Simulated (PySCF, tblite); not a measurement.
# C8H8O: deprotonation

What do calculations give for the deprotonation of C8H8O (`C=Cc1coc(C=C)c1`)?

Programs: tblite 0.8.0 and PySCF 2.14.0, with routines of our own; each step states its level. All values are computed. Atoms count from 0.

## 1. The starting structure

17 atoms, charge 0, multiplicity 1; geometry from: start built from the parent or by distance geometry.

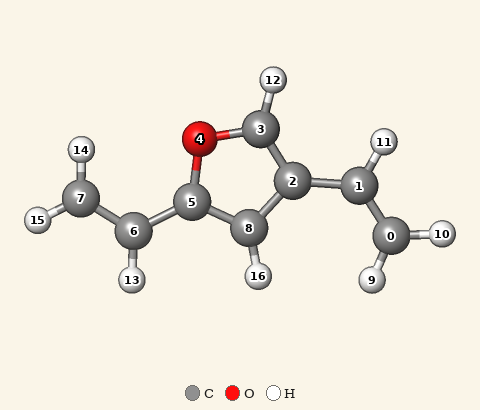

The starting geometry (carbon grey, oxygen red, hydrogen white).

## 2. Geometry optimisation with GFN2-xTB

What the job is given:

```
{"job": {"kind": "relax", "xc": "GFN2-xTB", "basis": "xTB"}, "charge": 0, "multiplicity": 1}
C     -3.190600     0.610700    -0.700500
C     -2.519800     0.170500     0.331100
C     -1.079900    -0.024900     0.404500
C     -0.410400    -0.471400     1.471600
O      0.916600    -0.547800     1.238500
C      1.115600    -0.108400    -0.072700
C      2.401400    -0.023900    -0.700400
C      3.528700    -0.379400    -0.039000
C     -0.108000     0.218300    -0.594100
H     -2.745800     0.894400    -1.626000
H     -4.292800     0.715000    -0.641000
H     -3.078300    -0.101200     1.252000
H     -0.706400    -0.804700     2.500200
H      2.465100     0.327200    -1.721300
H      3.492100    -0.734900     0.980000
H      4.476800    -0.322700    -0.512500
H     -0.278200     0.607200    -1.590200
```

Started as:

```
OMP_NUM_THREADS=1 python redox_run.py task.json out
```

One launch serves the whole session: the jobs run in the order shown.

Output:

```text
step      E/eV     max force
  0    -685.71986    2.917
  1    -685.82848    1.616
  2    -685.89009    0.491
  3    -685.90235    0.390
  4    -685.91381    0.246
  5    -685.91764    0.140
  6    -685.91932    0.109
  7    -685.92160    0.169
  8    -685.92282    0.112
  9    -685.92333    0.052
 10    -685.92355    0.038
 11    -685.92374    0.034
 12    -685.92389    0.032
 13    -685.92400    0.033
 14    -685.92407    0.025
 15    -685.92411    0.015
 16    -685.92416    0.018
 17    -685.92420    0.016
 18    -685.92422    0.012
 19    -685.92423    0.008
```

Relaxation path:

| step | energy from step 0 (eV) | largest force (eV/Å) |
| --- | --- | --- |
| 0 | 0.0000 | 2.9171 |
| 1 | -0.1086 | 1.6160 |
| 2 | -0.1702 | 0.4911 |
| 3 | -0.1825 | 0.3895 |
| 4 | -0.1939 | 0.2465 |
| 5 | -0.1978 | 0.1399 |
| 6 | -0.1995 | 0.1085 |
| 7 | -0.2017 | 0.1694 |
| 8 | -0.2030 | 0.1122 |
| 9 | -0.2035 | 0.0524 |
| 10 | -0.2037 | 0.0376 |
| 11 | -0.2039 | 0.0344 |
| 12 | -0.2040 | 0.0323 |
| 13 | -0.2041 | 0.0333 |
| 14 | -0.2042 | 0.0250 |
| 15 | -0.2043 | 0.0148 |
| 16 | -0.2043 | 0.0180 |
| 17 | -0.2043 | 0.0163 |
| 18 | -0.2044 | 0.0124 |
| 19 | -0.2044 | 0.0078 |

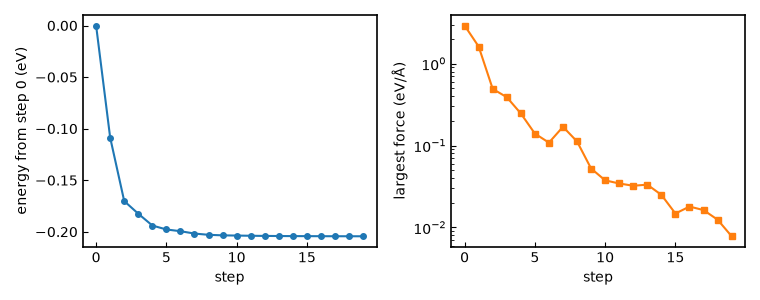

Energy and largest force along the relaxation.

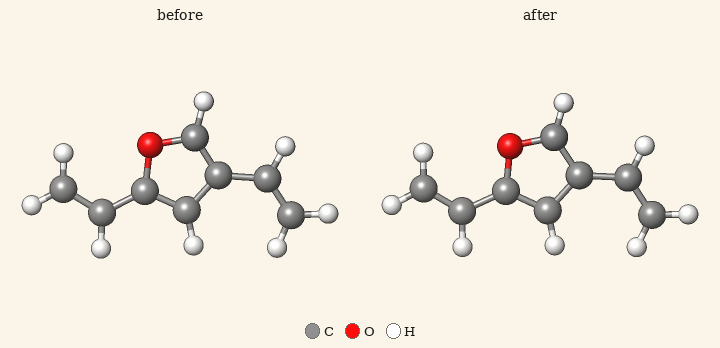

Before and after, at one scale.

Distances of close pairs at the start and the end, largest changes first:

```csv
bond,before (Å),after (Å),change (Å)
C3–H12,1.121,1.073,-0.048
O4–C5,1.397,1.357,-0.041
C2–C3,1.337,1.373,+0.036
C0–H10,1.109,1.076,-0.033
C1–H11,1.111,1.083,-0.028
C6–C7,1.354,1.329,-0.025
C0–C1,1.307,1.327,+0.020
C7–H15,1.061,1.076,+0.014
```

The next job starts from the end point, and lists it.

## 3. Harmonic vibrations with GFN2-xTB

What the job is given:

```
{"job": {"kind": "ir", "xc": "GFN2-xTB", "basis": "xTB"}, "charge": 0, "multiplicity": 1}
C     -3.211655     0.612942    -0.694963
C     -2.532555     0.161936     0.352120
C     -1.097512    -0.016936     0.399161
C     -0.379346    -0.480687     1.473448
O      0.929896    -0.532778     1.200933
C      1.093157    -0.098275    -0.073777
C      2.408349    -0.039272    -0.660476
C      3.527757    -0.384405    -0.031948
C     -0.125612     0.231117    -0.609151
H     -2.726809     0.888156    -1.615876
H     -4.281843     0.722985    -0.667195
H     -3.050959    -0.106169     1.264081
H     -0.692172    -0.793006     2.450906
H      2.427289     0.316891    -1.681068
H      3.511138    -0.739234     0.984318
H      4.487816    -0.322450    -0.512806
H     -0.300935     0.603247    -1.597527
```

Output:

```text
mode    cm-1     km/mol
  1      71.1      0.03
  2     100.0      0.15
  3     141.6      0.44
  4     190.7      0.22
  5     225.7      0.04
  6     292.5      0.24
  7     448.8      0.05
  8     463.4      0.32
  9     549.5      1.16
 10     567.3      2.07
 11     614.6      0.93
 12     702.9      7.38
 13     704.8      1.29
 14     708.7      2.07
 15     748.4     10.02
 16     809.3      3.96
 17     879.2     13.99
 18     885.5     13.90
 19     951.0     25.64
 20     976.6      2.53
 21    1005.0     19.03
 22    1008.4     12.07
 23    1011.8     17.42
 24    1037.3      0.24
 25    1123.3      3.23
 26    1139.4      7.53
 27    1220.2     31.89
 28    1277.6      9.55
 29    1282.9     30.30
 30    1294.1     11.03
 31    1386.2      2.42
 32    1395.8      6.40
 33    1407.2      2.26
 34    1507.9     13.40
 35    1569.6     11.97
 36    1664.6     14.62
 37    1681.9     14.11
 38    3054.0     38.66
 39    3074.7     21.64
 40    3111.6     14.96
 41    3114.1      8.85
 42    3135.9     50.25
 43    3144.4     37.11
 44    3161.7      8.54
 45    3185.9     13.95
ZPE 347.079  H(298)-E 372.016  G(298)-E 260.354 kJ/mol  S 374.52 J/(mol K)
```

Which atoms move in the most intense modes:

```csv
cm⁻¹,km/mol,atoms
951,25.6,"O4 41 %, C8 19 %, H12 12 %"
1005,19.0,"H13 55 %, H14 37 %"
1220,31.9,"C3 34 %, O4 29 %, C2 11 %"
1283,30.3,"C5 43 %, H11 18 %, H13 13 %"
3054,38.7,H11 92 %
3075,21.6,H13 91 %
3136,50.2,"H10 47 %, H9 41 %"
3144,37.1,"H15 51 %, H14 38 %"
```

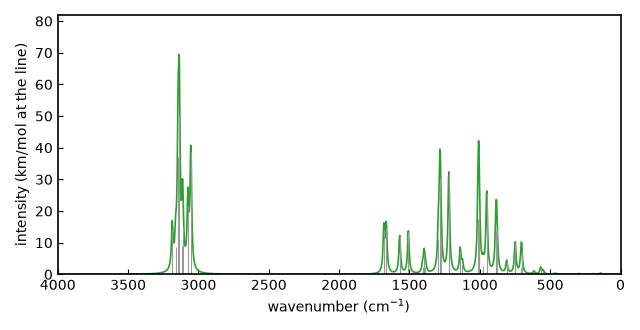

The infrared spectrum from these modes, unscaled. Lines are broadened to a width of 14 cm⁻¹ (Lorentzian).

## 4. Geometry optimisation at BP86-D3(BJ)/def2-SVP

Settings changed since step 3:

```diff
@@ -1,2 +1,2 @@
-{"job": {"kind": "ir", "xc": "GFN2-xTB", "basis": "xTB"}, "charge": 0, "multiplicity": 1}
+{"job": {"xc": "BP86", "basis": "def2-SVP", "d3": "d3bj", "grid": 1, "kind": "geom"}, "charge": 0, "multiplicity": 1}
 C     -3.211655     0.612942    -0.694963
```

Output:

```text
step   0  E = -384.56828165  max force = 0.017371
step   1  E = -384.57485268  max force = 0.003880
step   2  E = -384.57490117  max force = 0.000189
step   3  E = -384.57490206  max force = 0.000049
optimisation converged
```

Wall time 75 s (1 thread of Intel Xeon at 2.70GHz, shared host).

The steps of the relaxation:

```
step  energy from step 0 (eV)  largest force component (eV/Å)
   0                   0.0000                          0.8933
   1                  -0.1788                          0.1995
   2                  -0.1801                          0.0097
   3                  -0.1802                          0.0025
```

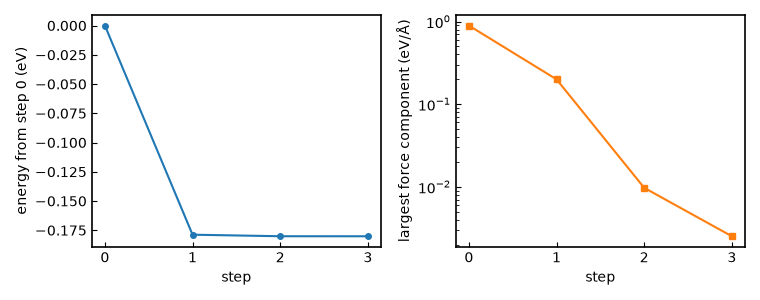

Energy and force, step by step.

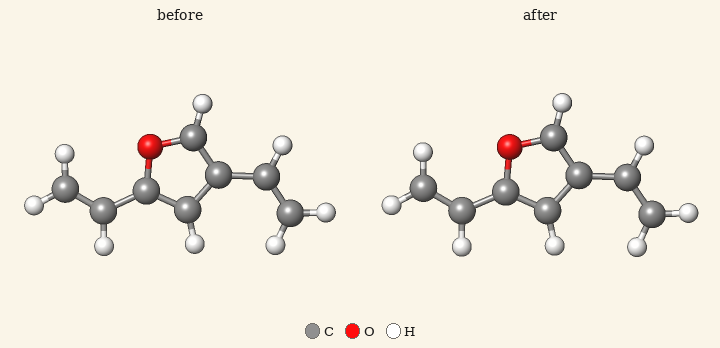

The geometry before (left) and after (right).

Distances of close pairs at the start and the end, largest changes first:

```
  bond  before (Å)  after (Å)  change (Å)
 C0–H9       1.077      1.102      +0.026
C8–H16       1.071      1.096      +0.025
 C0–C1       1.327      1.352      +0.025
C7–H14       1.077      1.101      +0.025
 C6–C7       1.329      1.354      +0.025
C7–H15       1.076      1.100      +0.025
C0–H10       1.076      1.101      +0.024
 O4–C5       1.357      1.381      +0.024
```

The final coordinates are the input of the step that follows.

```csv
at the end point,value
point group (found at 0.08 Å tolerance),Cs
"rotational constants (GHz, main isotopes)","5.378, 0.899, 0.770"
dipole moment (D),0.32
```

## 5. Single point (C₈H₈O): M06-2X/ma-def2-SVP

Geometry: BP86-D3(BJ)/def2-SVP.

What the job is given:

```
{"job": {"kind": "sp", "xc": "M06-2X", "basis": "ma-def2-SVP", "grid": 3}, "charge": 0, "multiplicity": 1}
C     -3.266009     0.622267    -0.718360
C     -2.561618     0.164850     0.341147
C     -1.113739    -0.015562     0.393171
C     -0.389943    -0.482599     1.482113
O      0.940815    -0.532505     1.203944
C      1.109095    -0.091337    -0.093535
C      2.447208    -0.045516    -0.643193
C      3.583248    -0.396084     0.004697
C     -0.125098     0.236252    -0.628614
H     -2.776988     0.905524    -1.664727
H     -4.360548     0.728283    -0.671598
H     -3.105259    -0.103786     1.264592
H     -0.686212    -0.805725     2.486338
H      2.493669     0.314542    -1.685054
H      3.558834    -0.757376     1.044655
H      4.561927    -0.329069    -0.493184
H     -0.300235     0.615058    -1.641864
```

Output:

```text
coarse grid: 66400 points
cycle   1  E = -384.3273919547  dE =  1.700e+00  |g| = 4.483e-01  |ddm| = 7.489e+00
cycle   2  E = -384.3371345078  dE = -9.743e-03  |g| = 4.648e-01  |ddm| = 1.680e+00
cycle   3  E = -384.3801668123  dE = -4.303e-02  |g| = 7.050e-02  |ddm| = 6.943e-01
cycle   4  E = -384.3810835924  dE = -9.168e-04  |g| = 3.591e-02  |ddm| = 1.788e-01
cycle   5  E = -384.3813815032  dE = -2.979e-04  |g| = 1.081e-02  |ddm| = 9.059e-02
cycle   6  E = -384.3814115259  dE = -3.002e-05  |g| = 3.119e-03  |ddm| = 2.801e-02
cycle   7  E = -384.3814141296  dE = -2.604e-06  |g| = 8.320e-04  |ddm| = 6.806e-03
final grid: 205496 points
cycle   8  E = -384.3811677995  dE = -3.991e-06  |g| = 1.285e-03  |ddm| = 3.982e-02
cycle   9  E = -384.3811678170  dE = -1.752e-08  |g| = 1.406e-03  |ddm| = 5.713e-03
cycle  10  E = -384.3811683182  dE = -5.012e-07  |g| = 2.096e-04  |ddm| = 2.787e-03
cycle  11  E = -384.3811683300  dE = -1.183e-08  |g| = 9.155e-05  |ddm| = 5.455e-04
cycle  12  E = -384.3811683321  dE = -2.054e-09  |g| = 3.526e-05  |ddm| = 3.282e-04
converged SCF energy = -384.3811683321
```

It took 42 s on 1 thread of Intel Xeon at 2.70GHz, shared host; peak memory 0.72 GiB.

## 6. Relaxing the molecule with GFN2-xTB

This step treats C8H7O−, `C=Cc1[c-]oc(C=C)c1`.

What the job is given:

```
{"job": {"kind": "relax", "xc": "GFN2-xTB", "basis": "xTB"}, "charge": -1, "multiplicity": 1}
C     -3.249800     0.616100    -0.723600
C     -2.572300     0.173500     0.318100
C     -1.096300    -0.023200     0.396400
C     -0.392400    -0.468000     1.461500
O      0.937600    -0.536300     1.215300
C      1.098100    -0.093100    -0.102300
C      2.447600    -0.039700    -0.654200
C      3.594700    -0.387100     0.009700
C     -0.116100     0.229400    -0.629800
H     -2.786300     0.902800    -1.659400
H     -4.367500     0.724300    -0.678500
H     -3.113700    -0.110500     1.264500
H      2.482500     0.316900    -1.668500
H      3.566300    -0.759300     1.035800
H      4.554500    -0.312100    -0.492700
H     -0.306600     0.617000    -1.620900
```

Output:

```text
step      E/eV     max force
  0    -675.47760    4.699
  1    -675.79750    1.506
  2    -675.85676    0.656
  3    -675.88333    0.530
  4    -675.90029    0.321
  5    -675.90618    0.200
  6    -675.91156    0.197
  7    -675.91600    0.150
  8    -675.91942    0.148
  9    -675.92112    0.124
 10    -675.92195    0.087
 11    -675.92246    0.059
 12    -675.92292    0.052
 13    -675.92329    0.050
 14    -675.92354    0.037
 15    -675.92373    0.039
 16    -675.92389    0.031
 17    -675.92403    0.033
 18    -675.92415    0.031
 19    -675.92424    0.032
 20    -675.92432    0.030
 21    -675.92438    0.023
 22    -675.92443    0.026
 23    -675.92452    0.028
 24    -675.92466    0.044
 25    -675.92486    0.053
 26    -675.92507    0.048
 27    -675.92522    0.046
 28    -675.92534    0.043
 29    -675.92546    0.036
 30    -675.92555    0.027
 31    -675.92560    0.016
 32    -675.92562    0.008
```

Relaxation path:

```
step  energy from step 0 (eV)  largest force (eV/Å)
   0                   0.0000                4.6993
   1                  -0.3199                1.5057
   2                  -0.3792                0.6559
   3                  -0.4057                0.5301
   4                  -0.4227                0.3211
   5                  -0.4286                0.1996
   6                  -0.4340                0.1970
   7                  -0.4384                0.1496
   8                  -0.4418                0.1479
   9                  -0.4435                0.1238
  10                  -0.4443                0.0869
  11                  -0.4449                0.0589
  12                  -0.4453                0.0522
  13                  -0.4457                0.0499
  14                  -0.4459                0.0366
  15                  -0.4461                0.0393
  16                  -0.4463                0.0314
  17                  -0.4464                0.0329
  18                  -0.4466                0.0313
  19                  -0.4466                0.0322
  20                  -0.4467                0.0305
  21                  -0.4468                0.0227
  22                  -0.4468                0.0264
  23                  -0.4469                0.0282
  24                  -0.4471                0.0443
  25                  -0.4473                0.0531
  26                  -0.4475                0.0478
  27                  -0.4476                0.0462
  28                  -0.4477                0.0429
  29                  -0.4479                0.0359
  30                  -0.4479                0.0271
  31                  -0.4480                0.0164
  32                  -0.4480                0.0079
```

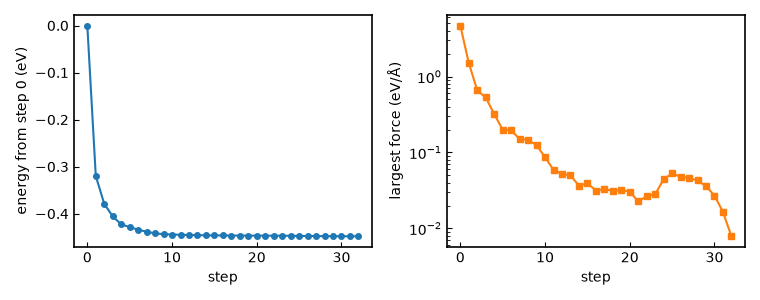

Energy and force, step by step.

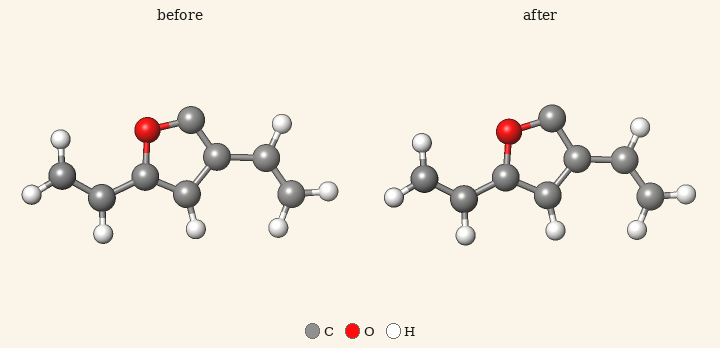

The geometry before (left) and after (right).

Close pairs (by a distance rule), those that changed most:

```
  bond  before (Å)  after (Å)  change (Å)
 C2–C3       1.352      1.432      +0.080
 C1–C2       1.491      1.430      -0.061
C0–H10       1.124      1.082      -0.042
C1–H11       1.127      1.087      -0.039
 C5–C6       1.459      1.421      -0.038
 C2–C8       1.441      1.411      -0.030
 C6–C7       1.370      1.342      -0.028
 O4–C5       1.399      1.374      -0.026
```

The end geometry stands in the next job.

## 7. Infrared spectrum with GFN2-xTB

What the job is given:

```
{"job": {"kind": "ir", "xc": "GFN2-xTB", "basis": "xTB"}, "charge": -1, "multiplicity": 1}
C     -3.209271     0.616360    -0.734857
C     -2.510671     0.163688     0.312665
C     -1.094756    -0.020762     0.391376
C     -0.421854    -0.508843     1.557673
O      0.899508    -0.532472     1.223633
C      1.096107    -0.095428    -0.063618
C      2.395722    -0.034885    -0.634085
C      3.542210    -0.375518    -0.026020
C     -0.128722     0.230001    -0.606186
H     -2.735387     0.894338    -1.663539
H     -4.284658     0.727617    -0.705423
H     -3.046729    -0.100849     1.220888
H      2.422829     0.324949    -1.660143
H      3.545036    -0.734206     0.989140
H      4.497148    -0.305339    -0.524321
H     -0.286351     0.602179    -1.605815
```

Output:

```text
mode    cm-1     km/mol
  1      80.2      0.90
  2     124.4      0.90
  3     137.6      0.95
  4     205.6      0.08
  5     221.3      0.36
  6     288.2      3.06
  7     446.4      2.98
  8     462.8      2.73
  9     538.1      2.45
 10     570.3      0.38
 11     614.4      1.14
 12     665.9      0.04
 13     679.3      0.12
 14     688.3     19.18
 15     758.0     20.62
 16     771.8     14.30
 17     794.8      2.87
 18     955.0     11.40
 19     978.0      5.87
 20     981.1     15.99
 21     998.7      4.58
 22    1002.1      6.88
 23    1013.0     74.92
 24    1043.3     16.88
 25    1128.7      5.20
 26    1241.6     22.06
 27    1274.7     17.15
 28    1292.3     10.33
 29    1319.2     42.83
 30    1398.8     62.15
 31    1414.0     18.98
 32    1471.1    196.47
 33    1526.3    170.79
 34    1632.2    599.82
 35    1647.8     24.67
 36    2984.8     93.24
 37    2993.2     93.25
 38    3038.4    229.55
 39    3062.7    119.86
 40    3066.7     54.81
 41    3080.1    154.36
 42    3115.3     82.26
ZPE 309.272  H(298)-E 334.094  G(298)-E 222.814 kJ/mol  S 373.24 J/(mol K)
```

Which atoms move in the most intense modes:

```
cm⁻¹  km/mol                                atoms
1471   196.5  C2 40 %, H10 19 %, H9 12 %, C1 10 %
1526   170.8                     C5 50 %, C8 27 %
1632   599.8   C6 36 %, C7 24 %, C1 13 %, C0 11 %
2985    93.2                             H12 91 %
2993    93.2                             H11 89 %
3038   229.6                             H10 88 %
3063   119.9                             H14 80 %
3080   154.4                    H9 81 %, H15 11 %
```

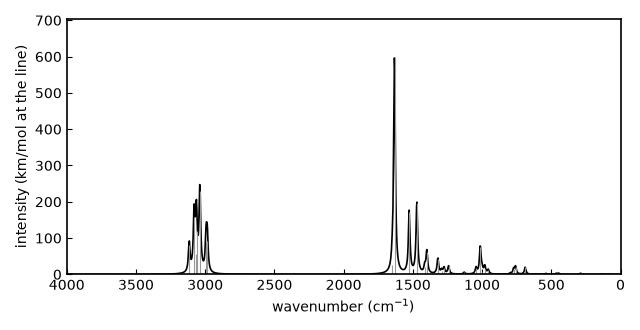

The infrared spectrum from these modes, unscaled. Lines are broadened to a width of 14 cm⁻¹ (Lorentzian).

## 8. Geometry optimisation at BP86-D3(BJ)/def2-SVP

This step treats C₈H₇O−, `C=Cc1[c-]oc(C=C)c1`.

Settings changed since step 7:

```diff
@@ -1,2 +1,2 @@
-{"job": {"kind": "ir", "xc": "GFN2-xTB", "basis": "xTB"}, "charge": -1, "multiplicity": 1}
+{"job": {"xc": "BP86", "basis": "def2-SVP", "d3": "d3bj", "grid": 1, "kind": "geom"}, "charge": -1, "multiplicity": 1}
 C     -3.209271     0.616360    -0.734857
```

Output:

```text
step   0  E = -383.94637098  max force = 0.023556
step   1  E = -383.95273391  max force = 0.003503
step   2  E = -383.95280999  max force = 0.000232
step   3  E = -383.95281864  max force = 0.000260
optimisation converged
```

Run time: 66 s. Hardware: 1 thread of Intel Xeon at 2.70GHz, shared host; peak memory 0.68 GiB.

Along the way:

```csv
step,energy from step 0 (eV),largest force component (eV/Å)
0,0.0000,1.2113
1,-0.1731,0.1801
2,-0.1752,0.0119
3,-0.1754,0.0134
```

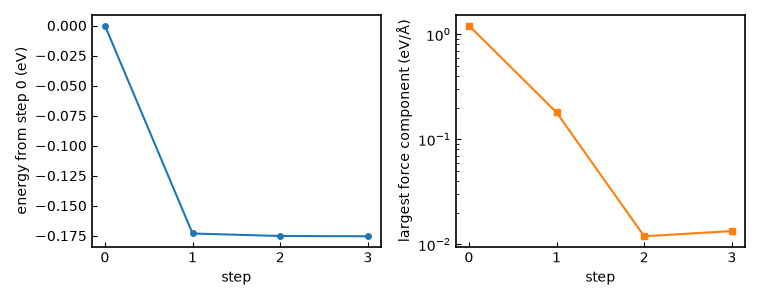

Energy and largest force along the relaxation.

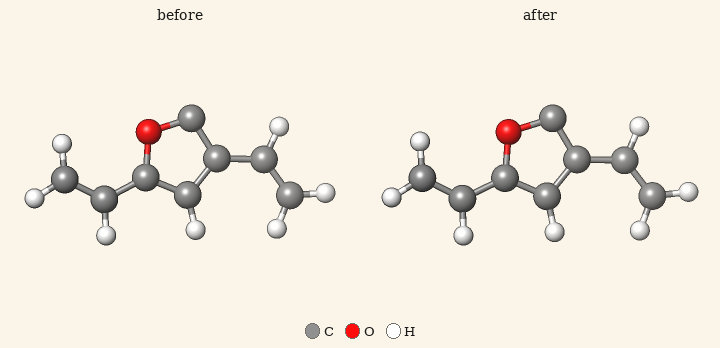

The geometry before (left) and after (right).

Close pairs (by a distance rule), those that changed most:

```csv
bond,before (Å),after (Å),change (Å)
C3–O4,1.363,1.404,+0.041
C0–H9,1.079,1.104,+0.025
C0–C1,1.338,1.363,+0.025
C7–H13,1.077,1.101,+0.025
C6–C7,1.342,1.366,+0.024
C2–C8,1.411,1.435,+0.024
C7–H14,1.079,1.102,+0.023
C8–H15,1.078,1.100,+0.022
```

The final coordinates are the input of the step that follows.

| at the end point | value |
| --- | --- |
| point group (found at 0.08 Å tolerance) | Cs |
| rotational constants (GHz, main isotopes) | 5.537, 0.896, 0.771 |

## 9. Single point (C₈H₇O−, C=Cc1[c-]oc(C=C)c1): M06-2X/ma-def2-SVP

Geometry: BP86-D3(BJ)/def2-SVP.

What the job is given:

```
{"job": {"kind": "sp", "xc": "M06-2X", "basis": "ma-def2-SVP", "grid": 3}, "charge": -1, "multiplicity": 1}
C     -3.288956     0.623652    -0.754645
C     -2.538271     0.170794     0.289547
C     -1.102241    -0.012695     0.370524
C     -0.465724    -0.504854     1.562351
O      0.897009    -0.530971     1.224624
C      1.112787    -0.092904    -0.073902
C      2.445945    -0.046680    -0.608712
C      3.606397    -0.392811     0.023194
C     -0.113637     0.239524    -0.638756
H     -2.831022     0.916561    -1.716098
H     -4.385874     0.715458    -0.678623
H     -3.056242    -0.107607     1.229166
H      2.499259     0.316010    -1.653357
H      3.592416    -0.757532     1.062424
H      4.579152    -0.316710    -0.488932
H     -0.257780     0.618303    -1.661506
```

Output:

```text
coarse grid: 63928 points
cycle   1  E = -383.6887882357  dE =  1.487e+00  |g| = 5.077e-01  |ddm| = 7.827e+00
cycle   2  E = -383.6955106354  dE = -6.722e-03  |g| = 5.764e-01  |ddm| = 1.181e+01
cycle   3  E = -383.7665991863  dE = -7.109e-02  |g| = 9.794e-02  |ddm| = 6.724e+00
cycle   4  E = -383.7684875900  dE = -1.888e-03  |g| = 4.350e-02  |ddm| = 3.974e-01
cycle   5  E = -383.7689628913  dE = -4.753e-04  |g| = 1.325e-02  |ddm| = 1.573e-01
cycle   6  E = -383.7690087051  dE = -4.581e-05  |g| = 4.571e-03  |ddm| = 7.799e-02
cycle   7  E = -383.7690151398  dE = -6.435e-06  |g| = 1.433e-03  |ddm| = 1.754e-02
final grid: 195688 points
cycle   8  E = -383.7687481795  dE = -3.511e-06  |g| = 1.822e-03  |ddm| = 7.169e-02
cycle   9  E = -383.7687473737  dE =  8.058e-07  |g| = 2.624e-03  |ddm| = 3.064e-02
cycle  10  E = -383.7687491952  dE = -1.822e-06  |g| = 2.561e-04  |ddm| = 1.489e-02
cycle  11  E = -383.7687492126  dE = -1.739e-08  |g| = 1.075e-04  |ddm| = 7.729e-04
cycle  12  E = -383.7687492159  dE = -3.254e-09  |g| = 5.121e-05  |ddm| = 5.615e-04
converged SCF energy = -383.7687492159
```

It took 38 s on 1 thread of Intel Xeon at 2.70GHz, shared host; peak memory 0.76 GiB.

(Part 1 of 4 ends here.)
